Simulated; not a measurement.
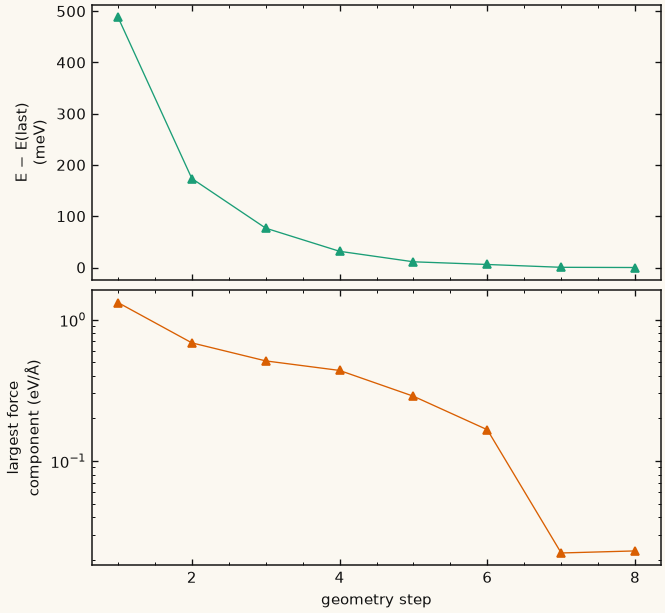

History of a geometry optimisation.

- system: an isomer of formula Al₂H₄KO₅ (charge +1)
- method: RKS PBE-D4/def2-SVP

How did it end, and what did it gain?

Answer. The optimisation met its thresholds at geometry 8, counting the start as the first. The energy fell by about 490 meV from the first step to the last. The largest force on an atom goes from about 1.3 eV/Å at the start to 0.023 eV/Å at the end.

By which step was nine tenths of the energy gained?

Answer. By step 4 of 8.

Cost: the run behind this (12 atoms in its input) needed 47 s on 2 threads (processor not recorded). The program was a development build.
